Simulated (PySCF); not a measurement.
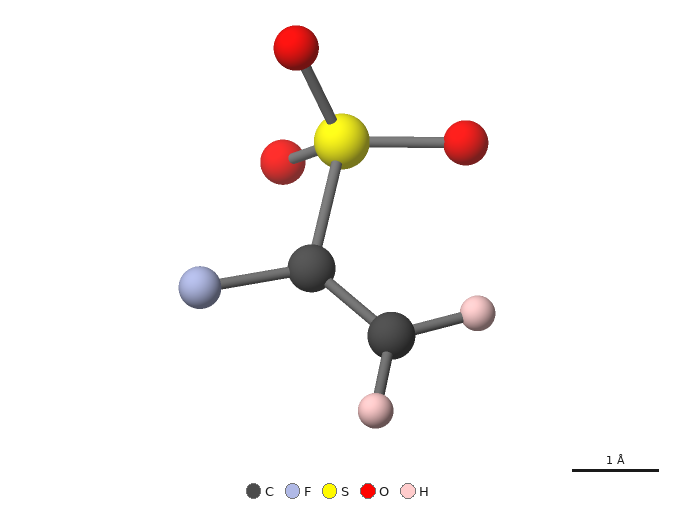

A ball-and-stick model of a molecule.

The species has charge −1 and is a spin singlet. The computed structure is the end point of a GFN2-xTB optimisation. No frequency run is at hand to confirm it as a minimum.

What does the picture show?

Formula C2H2FO3S(-). SMILES: `C=C(F)S(=O)(=O)[O-]`. It has no ring. Among its groups: alkene, C–F bond. Coordination: 2 C trigonal planar; 1 S tetrahedral.

The parts below concern this one geometry. Atoms keep their numbers from picture to picture.

### Shape

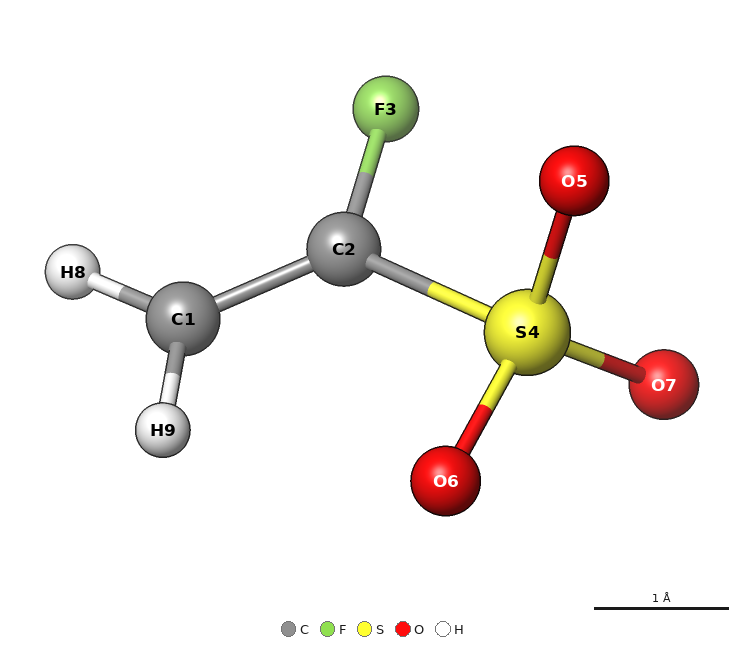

Atoms carry their numbers in the input. No frequency run is at hand to confirm it as a minimum.

Give the bond lengths.

| bond | length (Å) | order |
| --- | --- | --- |
| C1–C2 | 1.313 | double |
| C1–H8 | 1.081 | single |
| C1–H9 | 1.073 | single |
| C2–F3 | 1.350 | single |
| C2–S4 | 1.833 | single |
| S4–O5 | 1.456 | delocalised |
| S4–O6 | 1.459 | delocalised |
| S4–O7 | 1.456 | delocalised |

### NMR shielding

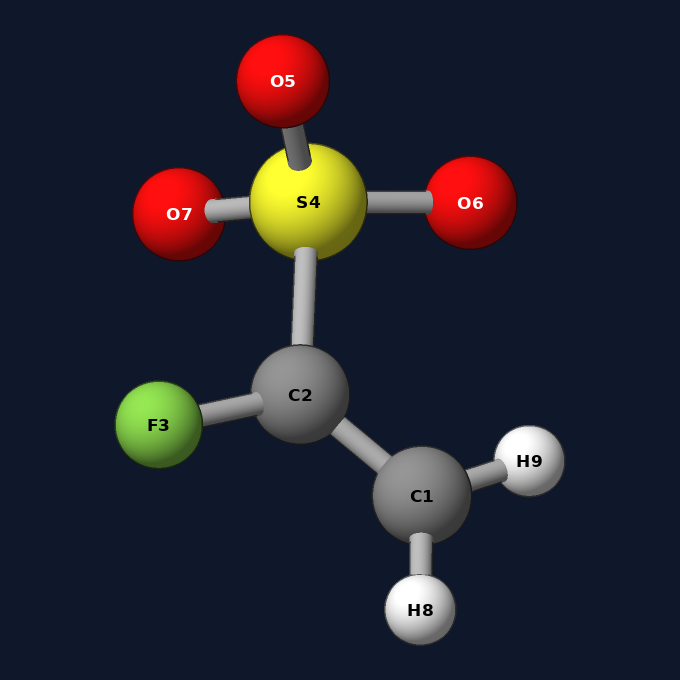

No frequency run is at hand to confirm it as a minimum. Properties computed with GIAO PBE0/pcSseg-1 NMR shielding, non-relativistic, gas phase (PySCF 2.14.0). Principal shieldings σ11 ≤ σ22 ≤ σ33, span Ω = σ33 − σ11, skew κ = 3(σiso − σ22)/Ω.

Give the shielding tensors of the S atoms.

```
atom   σ11    σ22    σ33   σiso      Ω      κ
  S4  49.4  265.8  272.1  195.8  222.7  −0.94
```

Shieldings and span in ppm.

### Charges

The questions are on ESP-fitted charges. No frequency run is at hand to confirm it as a minimum. Properties computed with PBE0/pcSseg-1, gas phase (PySCF 2.14.0).

List the ESP-fitted charges.

```
atom  value (e)
  C1      −0.55
  C2       0.13
  F3      −0.16
  S4       1.14
  O5      −0.65
  O6      −0.64
  O7      −0.65
  H8       0.19
  H9       0.19
```

### Electronic properties

No frequency run is at hand to confirm it as a minimum. Level of theory: PBE0/def2-SVPD, gas phase (PySCF 2.14.0).

Question: What is the mean static polarisability?

Answer: 61.9 bohr³.

Question: What is the HOMO energy (Kohn–Sham orbital)?

Answer: −2.74 eV.

### Quadrupole coupling

No frequency run is at hand to confirm it as a minimum. Electric field gradients from the ground-state density, PBE0/pcSseg-1 (PySCF 2.14.0), non-relativistic apart from any core potentials.

Give the largest field-gradient component, the quadrupole coupling constant and the asymmetry for 33S at S4 (Q = −67.81 mb), 17O at O5 (Q = −25.6 mb), 17O at O6 (Q = −25.6 mb).

```
atom  V_zz (a.u.)  e²qQ/h (MHz)     η
  S4        0.534         −8.50  0.04
  O5        1.366         −8.21  0.28
  O6        1.379         −8.30  0.32
```

Wall times with 9 atoms in the input: PBE0/pcSseg-1 NMR shielding, 12 s; TDDFT PBE0/def2-SVPD, 20 s. They ran on one thread of Arm Neoverse V1. This isn't a like-for-like benchmark. The hosts were shared, so the times are rough.
